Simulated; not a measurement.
# Ga3Ir: a trial structure relaxed

Where does this trial cell of Ga3Ir go when cell and atoms are let free?

Computed with an electronic-structure code (DFT PBE, scalar-relativistic, plane waves, PAW, unless a step's input says otherwise).

### 1 The starting structure

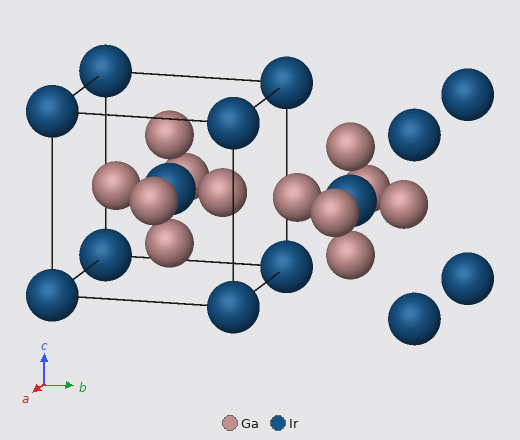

Start, viewed slightly off an axis; gallium pink, iridium blue. 1×2×1 cells are drawn. Atoms on the faces are drawn again on the opposite ones.

As a file:

```cif
data_structure
_symmetry_space_group_name_H-M 'P 1'
_symmetry_Int_Tables_number 1
_cell_length_a 5.5414
_cell_length_b 5.5414
_cell_length_c 5.5414
_cell_angle_alpha 90.000
_cell_angle_beta 90.000
_cell_angle_gamma 90.000
_cell_volume 170.16
loop_
_atom_site_label
_atom_site_type_symbol
_atom_site_fract_x
_atom_site_fract_y
_atom_site_fract_z
_atom_site_occupancy
Ga1 Ga 0.79425 0.50000 0.50000 1
Ga2 Ga 0.20575 0.50000 0.50000 1
Ga3 Ga 0.50000 0.79425 0.50000 1
Ga4 Ga 0.50000 0.20575 0.50000 1
Ga5 Ga 0.50000 0.50000 0.79425 1
Ga6 Ga 0.50000 0.50000 0.20575 1
Ir1 Ir 0.50000 0.50000 0.50000 1
Ir2 Ir 0.00000 0.00000 0.00000 1
```

The cell is invented: random cell by space group and Wyckoff sites (Pm-3m, No. 221). The dimensions are guesses.

### 2 The guess as it stands, on a coarse mesh

The input, input.yaml:

```yaml
crystal:
  lattice:
    - [5.54143279, 0.0, 0.0]
    - [0.0, 5.54143279, 0.0]
    - [0.0, 0.0, 5.54143279]
  atoms:
    - { symbol: Ga, position: [0.79424991, 0.5, 0.5] }
    - { symbol: Ga, position: [0.20575009, 0.5, 0.5] }
    - { symbol: Ga, position: [0.5, 0.79424991, 0.5] }
    - { symbol: Ga, position: [0.5, 0.20575009, 0.5] }
    - { symbol: Ga, position: [0.5, 0.5, 0.79424991] }
    - { symbol: Ga, position: [0.5, 0.5, 0.20575009] }
    - { symbol: Ir, position: [0.5, 0.5, 0.5] }
    - { symbol: Ir, position: [0.0, 0.0, 0.0] }
basis:
  ecutwfc: 420
kpoints:
  mp_grid: { grid: [4, 4, 4] }
hamiltonian:
  xc: pbe
scf:
  occupations: { method: gaussian, width: 0.1 }
  lower_state_search: "off"
output:
  forces: true
  stress: true
  eigenvalues: true
```

Run with:

```
$ dft run input.yaml --threads 1 --pin off --max-ram 2560MiB --backend cpu --events-out ev --progress --plain --runs-dir out
```

Log (excerpt; [...] marks lines left out):

```text
Warning: RAYON_NUM_THREADS=1 ignored (pool sized by the plan → 1); use --threads N
[...]
Pseudopotentials: kind: paw
Pseudopotential: Ga, paw, valence charge 13, recommended cutoff 420 eV (normal), Ga.paw
Pseudopotential: Ir, paw, valence charge 17, recommended cutoff 420 eV (normal), Ir.paw
Functional definition: PBE
[...]
Crystal: 8 atoms, lattice volume = 170.163 Å³
Basis set: ecut = 420 eV, 3287 PW (Γ), exchange–correlation on 80×80×80 points (8 copies of the dense FFT grid, shifted against one another)
Bands: 68, of which v1, the nominal top of the filled ones, is band 56 counted from 1 (55 counted from 0)
Symmetry: 48 space group operations
Space group: Pm-3m (ITA 221), of the structure as read, at distance tolerance 5.5e-5 Å
[...]
Entropy (-TS):   -0.022594 eV (-2.824 meV/atom)
Fermi energy:    9.820810 eV
[...]
--- Forces (eV/Å), atoms counted from 1 ---
  atom   1  Ga    62.56135781    -0.00000000     0.00000000
  atom   2  Ga   -62.56135781     0.00000000     0.00000000
  atom   3  Ga     0.00000000    62.56135781     0.00000000
  atom   4  Ga    -0.00000000   -62.56135781     0.00000000
  atom   5  Ga     0.00000000     0.00000000    62.56135781
  atom   6  Ga    -0.00000000     0.00000000   -62.56135781
  atom   7  Ir     0.00000000     0.00000000    -0.00000000
  atom   8  Ir    -0.00000000     0.00000000    -0.00000000
[...]
--- Stress (GPa, compression-positive) ---
      194.178776       0.000000       0.000000
       -0.000000     194.178776       0.000000
        0.000000      -0.000000     194.178776
  P = ⅓ Tr σ = 194.1788 GPa (1941.788 kbar)
--- Band table (eV; the first three rows and the last of 10) ---
[...]
```

Run time: 6.9 s. Hardware: 1 thread of AMD EPYC 7R43 (Zen 3), shared host; peak memory 0.5 GiB.

From the probe: pressure 194.2 GPa, largest force 62.56 eV/Å, gap on this mesh none (metal). A guess like this is first relaxed loosely on the coarse mesh.

### 3 Rough relaxation on the coarse mesh

Changes to input.yaml since step 2:

```diff
@@ -27 +27,6 @@
   eigenvalues: true
+relax:
+  adjacent_minimum: "off"
+  f_tol: 0.04
+  max_steps: 70
+  cell: { stress_tol: 0.4 }
```

Run with:

```
$ dft run input.yaml --threads 1 --pin off --max-ram 2560MiB --backend cpu --events-out ev --progress --plain --runs-dir out
```

Log:

```text
Warning: RAYON_NUM_THREADS=1 ignored (pool sized by the plan → 1); use --threads N
Engine: dft, x86_64-unknown-linux-gnu
[... 4 set-up lines as earlier in the session ...]
  parameter kappa = 0.804
  parameter beta = 0.06672455060314922
  exchange = pbe_x(kappa = kappa, mu = beta*pi^2/3)
  correlation = pbe_c(beta = beta)
Crystal: 8 atoms, lattice volume = 170.163 Å³
Basis set: ecut = 420 eV, 3287 PW (Γ), exchange–correlation on 80×80×80 points (8 copies of the dense FFT grid, shifted against one another)
Bands: 68, of which v1, the nominal top of the filled ones, is band 56 counted from 1 (55 counted from 0)
[... 2 set-up lines as earlier in the session ...]
k-points: 10 of 64
Non-local potential: Ga, projectors of the file, l = 0: 2, l = 1: 2, l = 2: 3, l = 3: 1
Non-local potential: Ir, projectors of the file, l = 0: 3, l = 1: 2, l = 2: 2, l = 3: 1
PAW form: soft (Blöchl's): semilocal exchange-correlation on the pseudo side does not see the compensation charge
PAW one-centre angular grid: Ga, 590 points (default); XC on 64 Gauss nodes
PAW one-centre angular grid: Ir, 590 points (default); XC on 64 Gauss nodes
Initial density: superposition of atomic densities (neutral atoms: chi_scale 0, normalization atom), corrected by the library's trained network
Initial wavefunctions: pseudopotential atomic-orbital guess
Functional: x = pbe(κ = 0.804, μ = 0.2195149727645171), c = pbe(β = 0.06672455060314922)
SCF iter   1: F=—  HF=-46479.036104 eV  |F-HF|=—  |Δ(HF+E_count)|=         —  Δρ=2.10e-2  dr2=1.20e0  ethr=1.77e-3  ⟨swp⟩=6.0  Hψ=3100  notcnv=0  defer=8
preconditioner: auto → LDOS  [metal: Δε(μ)=0.050 eV  Ē_g=16.737 eV  σ=0.100 eV  W_gap=0.27  n_scr=56 (ndim 8)  ℏωp=27.9 eV  f_vac=0.106  D(μ)=2.63/eV (n_scr^D=18)  β→1.0]
SCF iter   2: F=—  HF=-46479.451756 eV  |F-HF|=—  |Δ(HF+E_count)|=   4.16e-1  Δρ=3.45e-2  dr2=5.98e0  ethr=1.07e-3  ⟨swp⟩=3.0  Hψ=1381  notcnv=0  defer=53  recentre
SCF iter   3: F=—  HF=-46479.084539 eV  |F-HF|=—  |Δ(HF+E_count)|=   3.67e-1  Δρ=7.94e-3  dr2=1.73e-1  ethr=1.07e-3  ⟨swp⟩=2.9  Hψ=1190  notcnv=0  defer=52
SCF iter   4: F=—  HF=-46479.084238 eV  |F-HF|=—  |Δ(HF+E_count)|=   3.01e-4  Δρ=1.58e-3  dr2=1.02e-2  ethr=1.54e-4  ⟨swp⟩=2.0  Hψ=839  notcnv=0  defer=48
SCF iter   5: F=—  HF=-46479.083470 eV  |F-HF|=—  |Δ(HF+E_count)|=   7.68e-4  Δρ=5.26e-4  dr2=5.84e-4  ethr=9.10e-6  ⟨swp⟩=2.0  Hψ=1056  notcnv=0  defer=48
SCF iter   6: F=—  HF=-46479.083412 eV  |F-HF|=—  |Δ(HF+E_count)|=   5.77e-5  Δρ=2.21e-4  dr2=1.89e-4  ethr=5.21e-7  ⟨swp⟩=2.0  Hψ=1080  notcnv=0  defer=48
SCF iter   7: F=—  HF=-46479.083400 eV  |F-HF|=—  |Δ(HF+E_count)|=   1.23e-5  Δρ=7.36e-5  dr2=1.38e-5  ethr=1.69e-7  ⟨swp⟩=2.4  Hψ=995  notcnv=0  defer=48
SCF iter   8: F=—  HF=-46479.083196 eV  |F-HF|=—  |Δ(HF+E_count)|=   2.04e-4  Δρ=1.43e-5  dr2=1.79e-7  ethr=1.23e-8  ⟨swp⟩=2.1  Hψ=749  notcnv=0  defer=48
SCF iter   9: F=-46479.083197 eV  HF=-46479.083197 eV  |F-HF|=4.18e-9  |Δ(HF+E_count)|=   3.70e-7  Δρ=2.43e-6  dr2=9.17e-9  ethr=8.93e-11  ⟨swp⟩=11.3  Hψ=3073  notcnv=0
SCF 1 converged in 9 iterations: F = -46479.083197 eV  dr2 = 9.17e-9
relax step   1: F+E_penalty+E_count = -46479.08319651 eV  Δ(F+E_penalty+E_count) = +0.000e0 eV  max|allowed force component| = 6.256e1 eV/Å  Δτ_max = 0.0000 Å  P = +194.179 GPa  Ω = 170.163 Å³  (9 SCF iters, dr2 threshold 1.00e-7 eV, accepted)
[... from here on, the SCF cycles and remarks between the steps are left out ...]
relax step   2: F+E_penalty+E_count = -46532.70778206 eV  Δ(F+E_penalty+E_count) = -5.362e1 eV  max|allowed force component| = 1.339e1 eV/Å  Δτ_max = 0.1956 Å  P = +85.511 GPa  Ω = 184.373 Å³  energy of the carried Pulay correction = -2.464e-2 eV  (9 SCF iters, dr2 threshold 8.00e-7 eV, accepted)
relax step   3: F+E_penalty+E_count = -46545.00665831 eV  Δ(F+E_penalty+E_count) = -1.230e1 eV  max|allowed force component| = 6.421e0 eV/Å  Δτ_max = 0.0181 Å  P = +48.125 GPa  Ω = 212.061 Å³  energy of the carried Pulay correction = -6.743e-2 eV  (12 SCF iters, dr2 threshold 8.00e-7 eV, accepted)
relax step   4: F+E_penalty+E_count = -46552.09341919 eV  Δ(F+E_penalty+E_count) = -7.087e0 eV  max|allowed force component| = 2.002e0 eV/Å  Δτ_max = 0.0170 Å  P = +24.361 GPa  Ω = 242.381 Å³  energy of the carried Pulay correction = -1.078e-1 eV  (11 SCF iters, dr2 threshold 8.00e-7 eV, accepted)
relax step   5: F+E_penalty+E_count = -46555.17741688 eV  Δ(F+E_penalty+E_count) = -3.084e0 eV  max|allowed force component| = 1.965e0 eV/Å  Δτ_max = 0.0157 Å  P = +8.066 GPa  Ω = 276.151 Å³  energy of the carried Pulay correction = -1.465e-1 eV  (10 SCF iters, dr2 threshold 8.00e-7 eV, accepted)
relax step   6: F+E_penalty+E_count = -46555.68767988 eV  Δ(F+E_penalty+E_count) = -5.103e-1 eV  max|allowed force component| = 5.527e-1 eV/Å  Δτ_max = 0.0101 Å  P = -0.088 GPa  Ω = 294.049 Å³  energy of the carried Pulay correction = -1.648e-1 eV  (8 SCF iters, dr2 threshold 8.00e-7 eV, accepted)
relax step   7: F+E_penalty+E_count = -46555.70307065 eV  Δ(F+E_penalty+E_count) = -1.539e-2 eV  max|allowed force component| = 1.300e-1 eV/Å  Δτ_max = 0.0059 Å  P = -0.024 GPa  Ω = 293.471 Å³  energy of the carried Pulay correction = -1.642e-1 eV  (6 SCF iters, dr2 threshold 8.00e-7 eV, accepted)
relax step   8: F+E_penalty+E_count = -46555.70411146 eV  Δ(F+E_penalty+E_count) = -1.041e-3 eV  max|allowed force component| = 1.629e-3 eV/Å  Δτ_max = 0.0018 Å  P = +0.005 GPa  Ω = 293.284 Å³  energy of the carried Pulay correction = -1.640e-1 eV  (5 SCF iters, dr2 threshold 8.00e-7 eV, accepted)
relax step   9: F+E_penalty+E_count = -46557.24618353 eV  Δ(F+E_penalty+E_count) = -1.542e0 eV  max|allowed force component| = 6.826e-2 eV/Å  Δτ_max = 0.0000 Å  P = +8.076 GPa  Ω = 293.284 Å³  stress off target by 8.08e0 GPa  SCF on the basis re-selected at this cell (its energy is not comparable with the rows above)  (10 SCF iters)
relax step  10: F+E_penalty+E_count = -46558.17243676 eV  Δ(F+E_penalty+E_count) = -9.263e-1 eV  max|allowed force component| = 1.189e-2 eV/Å  Δτ_max = 0.0068 Å  P = +3.639 GPa  Ω = 319.558 Å³  energy of the carried Pulay correction = -6.710e-3 eV  (10 SCF iters, dr2 threshold 8.00e-7 eV, accepted)
relax step  11: F+E_penalty+E_count = -46558.48294773 eV  Δ(F+E_penalty+E_count) = -3.105e-1 eV  max|allowed force component| = 5.653e-1 eV/Å  Δτ_max = 0.0262 Å  P = -0.170 GPa  Ω = 360.005 Å³  energy of the carried Pulay correction = -2.163e-2 eV  (12 SCF iters, dr2 threshold 8.00e-7 eV, accepted)
relax step  12: F+E_penalty+E_count = -46558.52083960 eV  Δ(F+E_penalty+E_count) = -3.789e-2 eV  max|allowed force component| = 7.428e-2 eV/Å  Δτ_max = 0.0167 Å  P = -0.014 GPa  Ω = 354.190 Å³  energy of the carried Pulay correction = -1.964e-2 eV  (7 SCF iters, dr2 threshold 8.00e-7 eV, accepted)
relax step  13: F+E_penalty+E_count = -46558.52123985 eV  Δ(F+E_penalty+E_count) = -4.002e-4 eV  max|allowed force component| = 1.231e-3 eV/Å  Δτ_max = 0.0017 Å  P = -0.001 GPa  Ω = 354.394 Å³  energy of the carried Pulay correction = -1.971e-2 eV  (5 SCF iters, dr2 threshold 3.45e-7 eV, accepted)
relax step  14: F+E_penalty+E_count = -46558.53448920 eV  Δ(F+E_penalty+E_count) = -1.325e-2 eV  max|allowed force component| = 2.542e-3 eV/Å  Δτ_max = 0.0000 Å  P = +0.029 GPa  Ω = 354.394 Å³  stress off target by 2.93e-2 GPa  SCF on the basis re-selected at this cell (its energy is not comparable with the rows above)  (9 SCF iters)
basis re-selected at this cell: Δ(F+E_penalty+E_count) = -1.325e-2 eV, ΔP = +0.031 GPa vs the last step (what re-selecting the basis moved, of the pressure what is left beyond the Pulay correction that the steps carried, after the strain that the cell walked since its last selection, with what the two solves' SCF thresholds leave and, on support functions, any second-order correction that the steps lacked; it is no measure of the basis error at this ecutwfc). The dense FFT grid was sized anew with the basis: this SCF ran on 48×48×48 points, the steps before it on 45×45×45, so part of this shift can come from that change (see relax.cell in the input reference). This SCF's stress stands 2.93e-2 GPa from its target on what of the cell is left free (relax.cell.stress_tol is 4.00e-1 GPa) and its largest allowed force component is 2.54e-3 eV/Å (relax.f_tol is 4.00e-2 eV/Å): within both
SCF converged after 9 iterations
Free energy (F): -46558.534489 eV
Harris-Foulkes:  -46558.534489 eV  (|F-HF|=2.02e-9)
Internal energy: -46558.437096 eV  (E = F + TS)
E sigma→0 (E₀):  -46558.485793 eV
Entropy (-TS):   -0.097393 eV (-12.174 meV/atom)
Fermi energy:    2.931026 eV
--- Per-component energies (eV) ---
  E_band       = -1698.564985
  E_kinetic    = 1925.702481
  E_local      = -24498.801343  (includes V_loc(G=0)·N_el)
  E_nonlocal   = 2683.313559
  E_hartree    = 11010.383836
  E_xc         = -938.721649
  E_vxc        = -929.896142  (∫ρ·V_xc dr)
  E_paw        = -30361.614788  (= ΣΔE_a)
  E_vpaw       = -2899.647464  (= ΣTr[D̂ρ^β])
  E_aug_tail   = -0.000621  (compensation charges beyond the density's cutoff)
  E_ewald      = -6378.698572
  E_smearing   = -0.097393  (= −TS)
  E_closure    = 0.000000  (closes the sum)
  Σ components = -46558.534489   (vs F -46558.534489, Δ=0.00e0)
--- Forces (eV/Å), atoms counted from 1 ---
  atom   1  Ga    -0.00254220     0.00000000    -0.00000000
  atom   2  Ga     0.00254220    -0.00000000     0.00000000
  atom   3  Ga     0.00000000    -0.00254220     0.00000000
  atom   4  Ga    -0.00000000     0.00254220    -0.00000000
  atom   5  Ga     0.00000000    -0.00000000    -0.00254220
  atom   6  Ga    -0.00000000     0.00000000     0.00254220
  atom   7  Ir     0.00000000    -0.00000000    -0.00000000
  atom   8  Ir    -0.00000000    -0.00000000    -0.00000000
  max |Σ_I F_I| component: 5.49e-18 eV/Å
--- Stress (GPa, compression-positive) ---
        0.029292      -0.000000       0.000000
       -0.000000       0.029292       0.000000
        0.000000       0.000000       0.029292
  P = ⅓ Tr σ = 0.0293 GPa (0.293 kbar)
--- Band table (eV; the first three rows and the last of 10) ---
  k-point 0: bands = ["-90.0724", "-87.0688", "-47.0355", "-47.0355", "-47.0355", "-43.9898", "-43.9898", "-43.9898", "-13.2525", "-13.2306", "-13.2306", "-12.9824", "-12.9824", "-12.9824", "-12.9707", "-12.9707", "-12.9707", "-12.9633", "-12.9633", "-12.9477", "-12.9477", "-12.9477", "-12.9286", "-12.9223", "-12.9042", "-12.9042", "-12.9042", "-12.9014", "-12.9014", "-12.7891", "-12.7891", "-12.7891", "-12.6829", "-12.6829", "-12.6829", "-12.6229", "-12.6229", "-12.6229", "-6.4314", "-4.5631", "-4.5631", "-2.2182", "-2.2182", "-2.2182", "-1.4633", "-1.3624", "-1.3624", "-1.0965", "-1.0965", "-1.0965", "2.3115", "2.8309", "2.8309", "2.8393", "2.8393", "2.8393", "3.2498", "3.2498", "3.2498", "3.3479", "3.3479", "3.3479", "5.0064", "5.0064", "5.0064", "7.3253", "7.3253", "7.3348"]
[... 3 lines left out ...]
--- Relaxed structure (12 steps of the walk, 12 accepted, 2 SCFs on fresh bases) ---
  F+E_penalty+E_count = -46558.53448920 eV   max|allowed force component| = 2.542e-3 eV/Å   (the final SCF, on the basis selected at the relaxed cell)
  cell:  # Å, volume = 354.3939 Å³
    - [7.076666988582358, 1.9299422984380424e-33, -7.631497404634422e-33]
    - [7.579336801973934e-33, 7.076666988582358, 0.0]
    - [-6.090753449124633e-33, 0.0, 7.076666988582358]
  atoms:
    - { symbol: Ga, position: [0.8330544723551468, 0.49999999999999994, 0.49999999999999994] }
    - { symbol: Ga, position: [0.16694552764485351, 0.49999999999999994, 0.49999999999999994] }
    - { symbol: Ga, position: [0.49999999999999994, 0.8330544723551467, 0.49999999999999994] }
    - { symbol: Ga, position: [0.49999999999999994, 0.16694552764485351, 0.49999999999999994] }
    - { symbol: Ga, position: [0.49999999999999994, 0.49999999999999994, 0.8330544723551467] }
    - { symbol: Ga, position: [0.49999999999999994, 0.49999999999999994, 0.16694552764485351] }
    - { symbol: Ir, position: [0.49999999999999994, 0.49999999999999994, 0.49999999999999994] }
    - { symbol: Ir, position: [-7.043535433636201e-19, -1.3695763343181379e-18, -8.021804243863376e-19] }
```

It took 2.1 min on 1 thread of AMD EPYC 7R43 (Zen 3), shared host; peak memory 0.68 GiB.

The steps of the relaxation:

```csv
step,E - E(step 1) (eV/cell),largest force component (eV/Å),pressure (GPa),volume (Å³)
1,0.0000,62.5614,194.18,170.16
2,-53.6246,13.3888,85.51,184.37
3,-65.9235,6.4213,48.12,212.06
4,-73.0102,2.0021,24.36,242.38
5,-76.0942,1.9646,8.07,276.15
6,-76.6045,0.5527,-0.09,294.05
7,-76.6199,0.1300,-0.02,293.47
8,-76.6209,0.0016,0.00,293.28
9,-78.1630,0.0683,8.08,293.28
10,-79.0892,0.0119,3.64,319.56
11,-79.3998,0.5653,-0.17,360.01
12,-79.4376,0.0743,-0.01,354.19
13,-79.4380,0.0012,0.00,354.39
14,-79.4513,0.0025,0.03,354.39
```

Step 1 is the start. Steps 9, 14 each repeat the geometry before them on a plane-wave basis chosen anew, so the energy can jump there without any move.

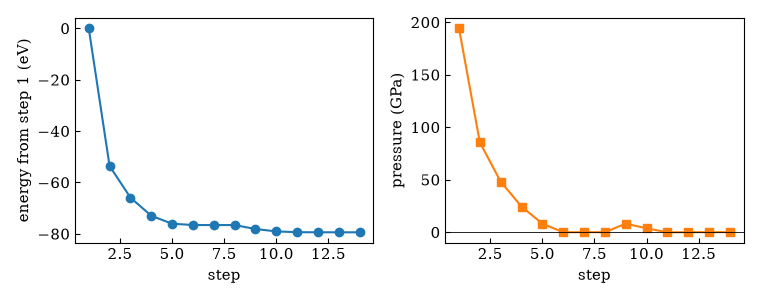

Energy and pressure along the relaxation.

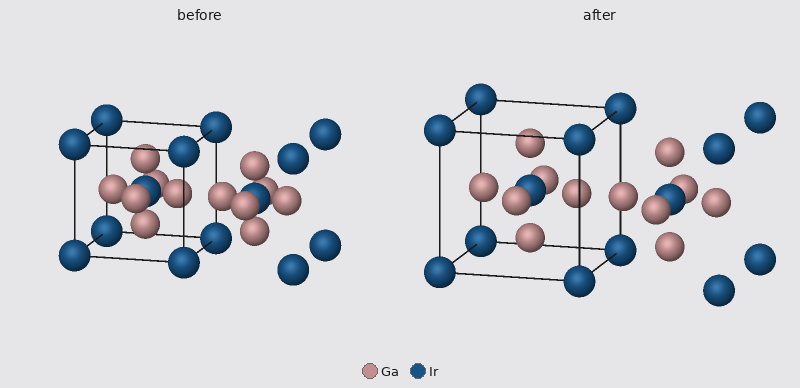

The structure before (left) and after (right) the relaxation, drawn at the same scale.

|  | before | after | change |
| --- | --- | --- | --- |
| a (Å) | 5.541 | 7.077 | +27.7 % |
| b (Å) | 5.541 | 7.077 | +27.7 % |
| c (Å) | 5.541 | 7.077 | +27.7 % |
| volume (Å³/atom) | 21.27 | 44.30 | +108.3 % |
| shortest distance (Å) | 1.631 | 2.357 | +44.5 % |
| space group (0.01 Å) | Pm-3m | Pm-3m | same |

The run keeps the 48 symmetry operations of the start, so it could not have lowered the symmetry.

### 4 Spin check on a coarse mesh

The input, input.yaml:

```yaml
crystal:
  lattice:
    - [7.0766669886, 0.0, 0.0]
    - [0.0, 7.0766669886, 0.0]
    - [0.0, 0.0, 7.0766669886]
  atoms:
    - { symbol: Ga, position: [0.8330544724, 0.5, 0.5] }
    - { symbol: Ga, position: [0.1669455276, 0.5, 0.5] }
    - { symbol: Ga, position: [0.5, 0.8330544724, 0.5] }
    - { symbol: Ga, position: [0.5, 0.1669455276, 0.5] }
    - { symbol: Ga, position: [0.5, 0.5, 0.8330544724] }
    - { symbol: Ga, position: [0.5, 0.5, 0.1669455276] }
    - { symbol: Ir, position: [0.5, 0.5, 0.5], spin: 1.0 }
    - { symbol: Ir, position: [0.0, 0.0, 0.0], spin: 1.0 }
basis:
  ecutwfc: 420
kpoints:
  mp_grid: { grid: [4, 4, 4] }
hamiltonian:
  xc: pbe
scf:
  occupations: { method: gaussian, width: 0.1 }
  lower_state_search: "off"
output:
  forces: true
  stress: true
  eigenvalues: true
  populations: true
magnetization:
  spin_polarized: true
```

Run with:

```
$ dft run input.yaml --threads 1 --pin off --max-ram 2560MiB --backend cpu --events-out ev --progress --plain --runs-dir out
```

Log (excerpt; [...] marks lines left out):

```text
[...]
SCF converged after 31 iterations
an eigenvalue changed by more than its tolerance at an iteration that met the thresholds in force, so the SCF went on 1 time: the last check found none over its tolerance
Magnetization: 1.8140 μB (56.9070 up, 55.0930 down)
Absolute magnetization: 2.7561 μB (∫|ρ↑−ρ↓|, with the PAW one-centre terms)
[...]
  P = ⅓ Tr σ = 0.4039 GPa (4.039 kbar)
--- Band table (eV; the first three rows and the last of 20) ---
[...]
--- Löwdin populations: 8 sites ---
  site symbol       q [e]    m [muB]
     0     Ga     12.9647    -0.0761
     1     Ga     12.9647    -0.0761
     2     Ga     12.9647    -0.0761
     3     Ga     12.9647    -0.0761
     4     Ga     12.9647    -0.0761
     5     Ga     12.9647    -0.0761
     6     Ir     16.6287    -0.0426
     7     Ir     17.2559     2.3192
  spilling = 0.002922 (of n_electrons = 112.000000)
```

Wall time 64 s (1 thread of AMD EPYC 7R43 (Zen 3), shared host); peak memory 0.86 GiB.

Per atom:

| atom | moment in the atom's sphere (μB) | Löwdin electrons |
| --- | --- | --- |
| Ga1 | -0.01 | 12.96 |
| Ga2 | -0.01 | 12.96 |
| Ga3 | -0.01 | 12.96 |
| Ga4 | -0.01 | 12.96 |
| Ga5 | -0.01 | 12.96 |
| Ga6 | -0.01 | 12.96 |
| Ir7 | -0.04 | 16.63 |
| Ir8 | 2.28 | 17.26 |

The Löwdin counts miss 0.33 of the 112 electrons, which the atomic orbitals do not span, so they are no charges.

The same cell is solved with trial moments on Ir. The largest site moment that stays is 2.28 μB and the cell's total 1.81 μB. The workflow keeps spin only above 0.25 μB on a site, so spin is kept from here on.

(Part 1 of 3 ends here.)
